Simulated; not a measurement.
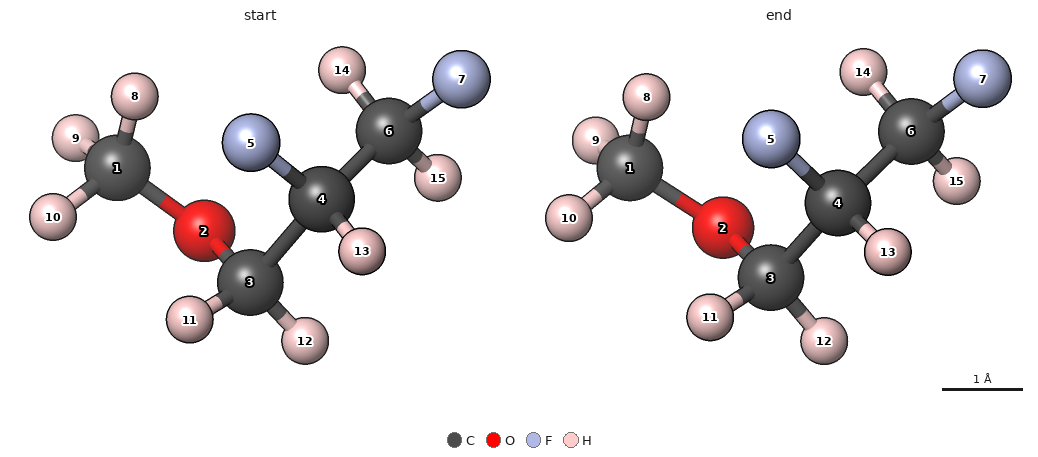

The structure of C₄H₈F₂O (coarse preliminary run) before (left) and after (right) a relaxation, at one scale.

The picture is a ball-and-stick view, seen at a tilt.

The start comes from a force field.

Level of theory: RKS PBE-D4/def2-SVP.

The input:
```yaml
crystal:
  periodic: [false, false, false]
  atoms:
    - {symbol: C, position_ang: [-0.736000, 1.736800, -0.542500]}
    - {symbol: O, position_ang: [-0.526700, 0.535900, -1.198700]}
    - {symbol: C, position_ang: [-0.921600, -0.589500, -0.413500]}
    - {symbol: C, position_ang: [0.187500, -0.897900, 0.704800]}
    - {symbol: F, position_ang: [-0.056200, -0.013900, 1.703700]}
    - {symbol: C, position_ang: [1.553000, -0.831000, 0.231500]}
    - {symbol: F, position_ang: [2.386900, -1.378000, 1.198800]}
    - {symbol: H, position_ang: [-0.098300, 1.931600, 0.309200]}
    - {symbol: H, position_ang: [-0.564000, 2.600700, -1.223300]}
    - {symbol: H, position_ang: [-1.834000, 1.854300, -0.237800]}
    - {symbol: H, position_ang: [-1.904300, -0.446400, 0.033400]}
    - {symbol: H, position_ang: [-0.915400, -1.436000, -1.068600]}
    - {symbol: H, position_ang: [-0.152500, -1.865700, 1.120900]}
    - {symbol: H, position_ang: [1.857100, 0.194400, 0.087100]}
    - {symbol: H, position_ang: [1.702900, -1.445800, -0.675500]}
basis:
  gaussian: {orbitals: def2-SVP}
hamiltonian: {xc: pbe, dispersion: d4}
relax: {f_tol: 0.03, max_steps: 200}
```

Command:
```bash
dft run in.yaml --threads 4 --pin off --events-out ev --progress --plain --max-ram 11315MiB
```

Summarise the run.

The atom that moves furthest after the best rigid fit is H8 (0.10 Å). Largest moves by element: H 0.10 Å, F 0.09 Å, C 0.08 Å, O 0.04 Å. Some distances before and after: C3–C4 1.605 → 1.528 Å, C4–C6 1.447 → 1.518 Å, C4–F5 1.356 → 1.400 Å, C3–H12 1.070 → 1.111 Å. Bond angles that change, for instance: C6–C4–H13 117.0° → 108.5°, C3–C4–H13 102.6° → 109.0°, H9–C1–H10 103.4° → 108.6°. Over 4 geometry steps the energy falls by 45.8 kJ/mol. The largest force component goes from 4.4 to 0.02 eV/Å.

The run behind this (15 atoms in its input) needed 22 s (wall time) on 4 threads of AMD EPYC 7571. The host was shared, and the program was a development build.
